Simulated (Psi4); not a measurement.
**Single-point calculation of CH₅BO**

- system: CH₅BO, SMILES CBO
- method: BP86/def2-SVP, RKS (Psi4 1.11)

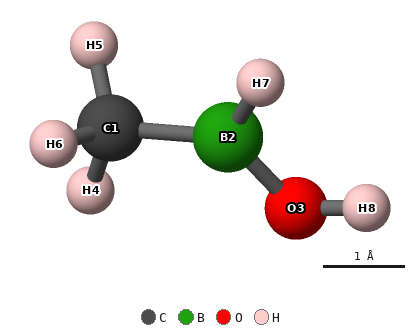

**Figure 1.** The structure (ball-and-stick view, seen at a tilt; atoms are numbered from 1 in the order of the input). Bond lengths as drawn: B–C 1.56 Å, B–H 1.21 Å, B–O 1.36 Å, C–H 1.10 to 1.26 Å and H–O 0.96 Å.

The input (calc.py):
```python
import psi4

psi4.set_memory('1600 MB')
psi4.set_num_threads(1)
psi4.core.set_output_file('ch5bo.out', False)

molecule = psi4.geometry("""
C     -0.476128     0.786674    -0.298377
B      0.651272    -0.163726     0.206423
O      0.383172    -1.481926     0.381823
H     -1.568300     0.201200    -0.499400
H     -0.166028     1.281474    -1.225677
H     -0.638028     1.596474     0.421923
H      1.762972     0.239474     0.447023
H      1.140672    -1.982026     0.693923
symmetry c1
""")

result, w = psi4.energy('bp86/def2-SVP', molecule=molecule, return_wfn=True)
print('E =', round(result, 9))
```

Launch command:
```bash
python calc.py
```

The program's output:
```
=> Loading Basis Set <=

    Name: DEF2-SVP
    Role: ORBITAL
    Keyword: BASIS

         ---------------------------------------------------------
                                   SCF
                              RKS Reference
                        1 Threads,   1525 MiB Core
         ---------------------------------------------------------

  ==> Geometry <==

    Molecular point group: c1
    Full point group: C1

    Geometry (in Angstrom), charge = 0, multiplicity = 1:

       Center              X                  Y                   Z               Mass
    ------------   -----------------  -----------------  -----------------  -----------------
         C           -0.660509205942     1.120859480646    -0.403632375755    12.000000000000
         B            0.466890794058     0.170459480646     0.101167624245    11.009305360000
         O            0.198790794058    -1.147740519354     0.276567624245    15.994914619570
         H           -1.752681205942     0.535385480646    -0.604655375755     1.007825032230
         H           -0.350409205942     1.615659480646    -1.330932375755     1.007825032230
         H           -0.822409205942     1.930659480646     0.316667624245     1.007825032230
         H            1.578590794058     0.573659480646     0.341767624245     1.007825032230
         H            0.956290794058    -1.647840519354     0.588667624245     1.007825032230

  Running in c1 symmetry.

  Rotational constants: A =      1.54056  B =      0.28859  C =      0.25428 [cm^-1]
  Rotational constants: A =  46184.80323  B =   8651.85577  C =   7623.18798 [MHz]
  Nuclear repulsion =   66.062969891144320

  Charge       = 0
  Multiplicity = 1
  Electrons    = 24
  Nalpha       = 12
  Nbeta        = 12

  ==> Algorithm <==

  SCF Algorithm Type is DF.
  DIIS enabled.
  MOM disabled.
  Fractional occupation disabled.
  Guess Type is SAD.
  Energy threshold   = 1.00e-06
  Density threshold  = 1.00e-06
  Integral threshold = 1.00e-12

  ==> Primary Basis <==

  Basis Set: DEF2-SVP
    Blend: DEF2-SVP
    Number of shells: 33
    Number of basis functions: 67
    Number of Cartesian functions: 70
    Spherical Harmonics?: true
    Max angular momentum: 2

  ==> DFT Potential <==

   => LibXC <=

    Version 7.1.2

   => Composite Functional: BP86 <=

    BP86 GGA Exchange-Correlation Functional

    Deriv               =              1
    GGA                 =           TRUE
    Meta                =          FALSE

    Exchange Hybrid     =          FALSE
    MP2 Hybrid          =          FALSE

   => Exchange Functionals <=

    1.0000     XC_GGA_X_B88

   => Correlation Functionals <=

    1.0000     XC_GGA_C_P86

   => LibXC Density Thresholds  <==

    XC_GGA_C_P86:  1.00E-15
    XC_GGA_X_B88:  1.00E-15

   => Molecular Quadrature <=

    Radial Scheme          =       TREUTLER
    Pruning Scheme         =           NONE
    Nuclear Scheme         =       TREUTLER

    Blocking Scheme        =         OCTREE
    BS radius alpha        =              1
    Pruning alpha          =              1
    Radial Points          =             75
    Spherical Points       =            302
    Total Points           =         173556
    Total Blocks           =           1329
    Max Points             =            256
    Max Functions          =             67
    Weights Tolerance      =       1.00E-15

   => Loading Basis Set <=

    Name: (DEF2-SVP AUX)
    Role: JKFIT
    Keyword: DF_BASIS_SCF

  ==> Integral Setup <==

  DFHelper Memory: AOs need 0.012 GiB; user supplied 0.828 GiB.
  SCF_SUBTYPE=INCORE selected. In-core MEM_DF algorithm will be used.
  Using in-core AOs.

  ==> MemDFJK: Density-Fitted J/K Matrices <==

    J tasked:                   Yes
    K tasked:                    No
    wK tasked:                   No
    Memory [MiB]:               847
    Algorithm:                 Core
    Schwarz Cutoff:           1E-12
    Mask sparsity (%):       0.0891
    Fitting Condition:        1E-10

   => Auxiliary Basis Set <=

  Basis Set: (DEF2-SVP AUX)
    Blend: DEF2-UNIVERSAL-JKFIT
    Number of shells: 105
    Number of basis functions: 317
    Number of Cartesian functions: 371
    Spherical Harmonics?: true
    Max angular momentum: 4

  Cached 100.0% of DFT collocation blocks in 0.290 [GiB].

  Minimum eigenvalue in the overlap matrix is 9.5173838050E-03.
  Reciprocal condition number of the overlap matrix is 1.7683068328E-03.
    Using symmetric orthogonalization.

  ==> Pre-Iterations <==

  SCF Guess: Superposition of Atomic Densities via on-the-fly atomic UHF (no occupation information).

   -------------------------
    Irrep   Nso     Nmo
   -------------------------
     A         67      67
   -------------------------
    Total      67      67
   -------------------------

  ==> Iterations <==

                           Total Energy        Delta E     RMS |[F,P]|

   @DF-RKS iter SAD:  -140.51946902587784   -1.40519e+02   0.00000e+00
   @DF-RKS iter   1:  -140.68901889889730   -1.69550e-01   1.38655e-02 ADIIS/DIIS
   @DF-RKS iter   2:  -139.98743916160618    7.01580e-01   2.21290e-02 ADIIS/DIIS
   @DF-RKS iter   3:  -141.08810661549262   -1.10067e+00   3.74826e-03 ADIIS/DIIS
   @DF-RKS iter   4:  -141.11008792508500   -2.19813e-02   1.93368e-03 ADIIS/DIIS
   @DF-RKS iter   5:  -141.11799024762090   -7.90232e-03   1.83670e-04 ADIIS/DIIS
   @DF-RKS iter   6:  -141.11807588232355   -8.56347e-05   4.88787e-05 DIIS
   @DF-RKS iter   7:  -141.11808189046673   -6.00814e-06   1.45117e-05 DIIS
   @DF-RKS iter   8:  -141.11808238128859   -4.90822e-07   2.34397e-06 DIIS
   @DF-RKS iter   9:  -141.11808239755618   -1.62676e-08   3.10755e-07 DIIS
  Energy and wave function converged.

  ==> Post-Iterations <==

   Electrons on quadrature grid:
      Ntotal   =   24.0000018211 ; deviation = 1.821e-06

    Orbital Energies [Eh]
    ---------------------

    Doubly Occupied:

       1A    -18.800626     2A     -9.894620     3A     -6.538248
       4A     -0.931933     5A     -0.612858     6A     -0.502644
       7A     -0.399541     8A     -0.356855     9A     -0.332463
      10A     -0.319224    11A     -0.311016    12A     -0.258685

    Virtual:

      13A     -0.023624    14A      0.035661    15A      0.054477
      16A      0.094692    17A      0.118500    18A      0.144233
      19A      0.191889    20A      0.222689    21A      0.260379
      22A      0.309057    23A      0.322018    24A      0.449409
      25A      0.464647    26A      0.491106    27A      0.518072
      28A      0.597562    29A      0.607475    30A      0.629749
      31A      0.636243    32A      0.655166    33A      0.790827
      34A      0.895425    35A      0.926208    36A      0.937542
      37A      1.019375    38A      1.089874    39A      1.143146
      40A      1.218732    41A      1.307535    42A      1.355163
      43A      1.378232    44A      1.406398    45A      1.447472
      46A      1.456130    47A      1.600149    48A      1.632874
      49A      1.694663    50A      1.722312    51A      1.783311
      52A      1.925280    53A      1.941924    54A      2.059196
      55A      2.134153    56A      2.216667    57A      2.301678
      58A      2.322514    59A      2.535263    60A      2.588168
      61A      2.781190    62A      2.781992    63A      2.842909
      64A      2.903426    65A      3.038359    66A      3.228264
      67A      3.624279

    Final Occupation by Irrep:
              A
    DOCC [    12 ]
    NA   [    12 ]
    NB   [    12 ]

  @DF-RKS Final Energy:  -141.11808239755618

   => Energetics <=

    Nuclear Repulsion Energy =             66.0629698911443199
    One-Electron Energy =                -321.5780096070419631
    Two-Electron Energy =                 134.2847382341019511
    DFT Exchange-Correlation Energy =     -19.8877809157604943
    Empirical Dispersion Energy =           0.0000000000000000
    VV10 Nonlocal Energy =                  0.0000000000000000
    Total Energy =                       -141.1180823975561793

Computation Completed

Properties will be evaluated at   0.000000,   0.000000,   0.000000 [a0]

Properties computed using the SCF density matrix

 Multipole Moments:

 ------------------------------------------------------------------------------------
     Multipole            Electronic (a.u.)      Nuclear  (a.u.)        Total (a.u.)
 ------------------------------------------------------------------------------------

 L = 1.  Multiply by 2.5417464519 to convert [e a0] to [Debye]
 Dipole X            :          1.1940135           -0.8104902            0.3835233
 Dipole Y            :         -2.8409287            2.6513869           -0.1895418
 Dipole Z            :          0.8865486           -0.7405837            0.1459649
 Magnitude           :                                                    0.4520198

 ------------------------------------------------------------------------------------

	total time  =          4 seconds =       0.07 minutes
```

Standard output:
```
E = -141.118082398
```

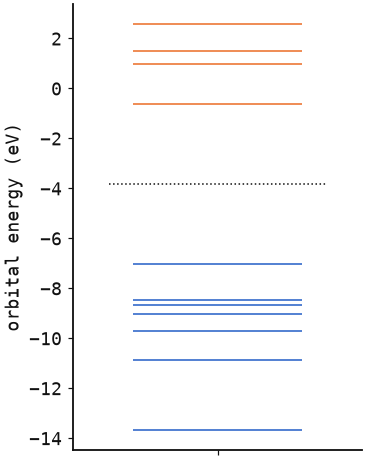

**Figure 2.** Orbital energies near the frontier; the dotted line parts filled from empty levels, and levels within 0.02 eV of each other stand side by side. Highest filled −7.04 eV, lowest empty −0.64 eV, 6.40 eV apart.

Key numbers:

```csv
quantity,value
outcome,converged
total energy,−141.118082 hartree
basis functions,67
HOMO,−7.04 eV
LUMO,−0.64 eV
dipole moment,1.15 D
hardware,"1 thread of Intel Xeon (Sapphire Rapids), 32 GiB of memory available, shared host"
wall time,5.4 s
peak memory,0.51 GiB
```
